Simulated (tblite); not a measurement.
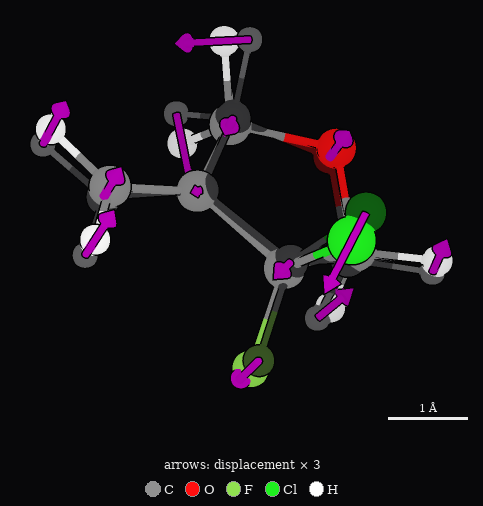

A relaxation of C₅H₆ClFO. The starting structure is drawn faded, the final one solid; purple arrows show the displacements, 3 times their true length. The two geometries are superimposed by the best rigid fit.

The picture is a ball-and-stick view, seen from a free direction.

Level of theory: GFN2-xTB geometry optimisation, gas phase in tblite. 

What happened in the run?

Answer. After 65 geometry steps the energy has fallen by 0.180 eV. The atom that moves furthest after the best rigid fit is an H atom (0.44 Å). By element the largest moves are H 0.44 Å, Cl 0.41 Å, F 0.32 Å, O 0.25 Å, C 0.21 Å. Among the contacts that change: C–O 1.453 → 1.403 Å, C–C 1.357 → 1.320 Å, C–Cl 1.763 → 1.793 Å, C–C 1.478 → 1.505 Å. Bond angles that change, for instance: C–C–H 111.1° → 107.6°, O–C–H 108.1° → 111.5°, C–C–H 113.2° → 109.9°. Among other motions, torsion angles change about C–C by about 25°, C–O by about 20°. The run took 0.68 s on 1 thread of Arm Neoverse N1, with other jobs on the host.
